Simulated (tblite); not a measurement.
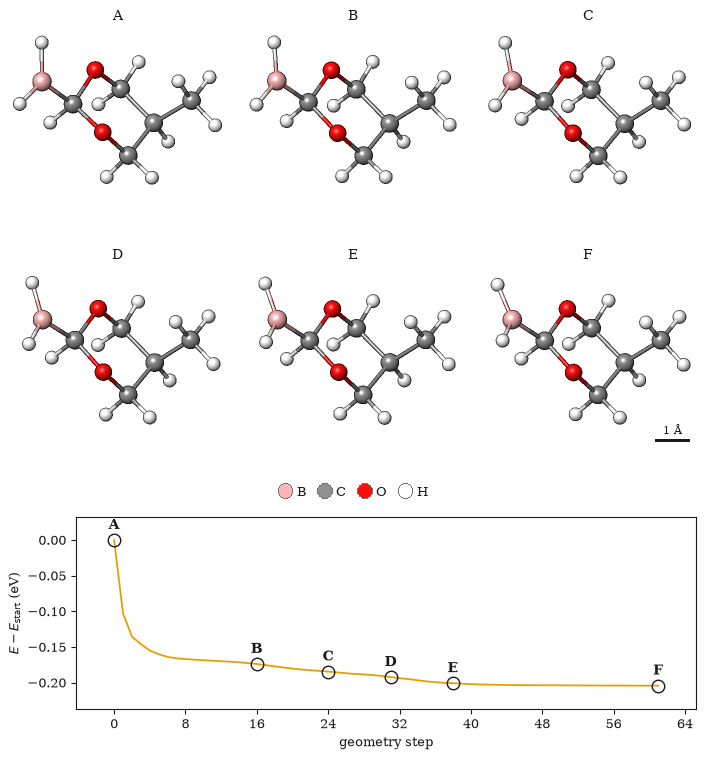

Frames of a relaxation of C₅H₁₁BO₂, marked on the history of the run. A ball-and-stick model, seen at a tilt.

Method: GFN2-xTB geometry optimisation, gas phase in tblite. 

### What happens along the run?

The energy falls by 0.204 eV in 61 geometry steps. An H atom moves most after the best rigid fit: 0.54 Å. Largest moves by element: H 0.54 Å, C 0.11 Å, O 0.06 Å, B 0.05 Å. Among the contacts that change: C–H 1.120 → 1.087 Å, B–H 1.185 → 1.163 Å, C–C 1.537 → 1.525 Å, C–C 1.523 → 1.534 Å. Among the angles between lasting bonds that change: B–C–O 108.1° → 113.3°, B–C–O 108.6° → 113.4°, O–C–H 112.0° → 107.3°. Among other motions, torsion angles change about B–C by about 30°. The run took 0.86 s on 1 thread of Intel(R) Xeon(R) Processor @ 2.70GHz (shared host). From step 0 to 16: H atoms move most (0.08 Å), energy −0.174 eV. From step 16 to 24: an H atom moves most (0.13 Å), energy −0.011 eV. From step 24 to 31: H atoms move most (0.14 Å), energy −0.008 eV. From step 31 to 38: an H atom moves most (0.12 Å), energy −0.009 eV. From step 38 to 61: an H atom moves most (0.10 Å), energy −0.003 eV.

```csv
step,"E − E(0), eV"
0,0.0000
1,-0.1029
2,-0.1354
3,-0.1459
4,-0.1549
5,-0.1600
6,-0.1639
7,-0.1658
8,-0.1669
9,-0.1677
10,-0.1685
13,-0.1706
15,-0.1724
18,-0.1771
21,-0.1816
23,-0.1835
26,-0.1868
29,-0.1893
31,-0.1922
34,-0.1965
37,-0.2002
40,-0.2020
42,-0.2027
45,-0.2033
48,-0.2036
50,-0.2037
53,-0.2039
56,-0.2041
58,-0.2041
61,-0.2042
```
